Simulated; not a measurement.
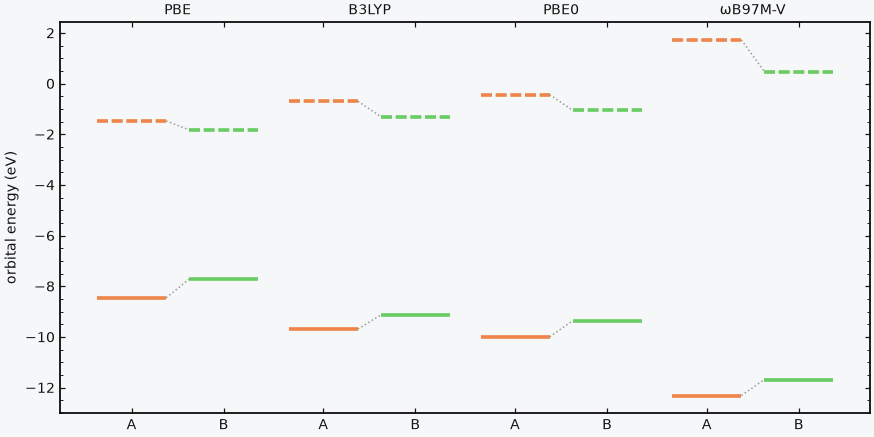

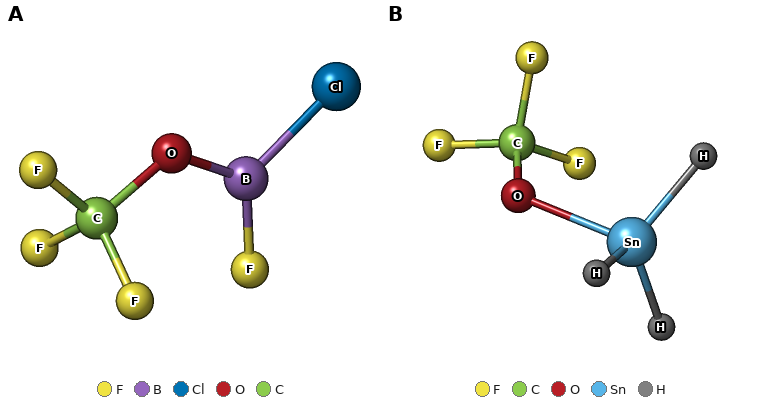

One change: A, CBClF₄O (SMILES FB(Cl)OC(F)(F)F), becomes B, CH₃F₃OSn (SMILES FC(F)(F)[O][SnH3]). BClF (bound through B) on O is replaced by SnH₃. HOMO (solid) and LUMO (dashed) computed in def2-TZVPP at PBE0-D4/def2-TZVP geometries, both minima by their frequencies, gas phase. Empty levels above zero depend strongly on the basis.

> What does the change do to HOMO and LUMO?

PBE: the HOMO rises by 0.74 eV, the LUMO falls by 0.35 eV, and the separation goes from 6.98 to 5.89 eV. B3LYP: the HOMO rises by 0.56 eV, the LUMO falls by 0.61 eV, and the separation goes from 9.00 to 7.82 eV. PBE0: the HOMO rises by 0.63 eV, the LUMO falls by 0.61 eV, and the separation goes from 9.56 to 8.31 eV. ωB97M-V: the HOMO rises by 0.63 eV, the LUMO falls by 1.25 eV, and the separation goes from 14.04 to 12.16 eV.

> Do the functionals agree on the effect?

They agree on the direction for both levels; the HOMO shift lies between 0.56 and 0.74 eV and the LUMO shift between −1.25 and −0.35 eV, while the separations themselves differ by up to 7.1 eV between functionals.

Caveats: core potentials past krypton; spin-orbit coupling is left out, and with Sn it can shift these values; one conformer of each flexible molecule.
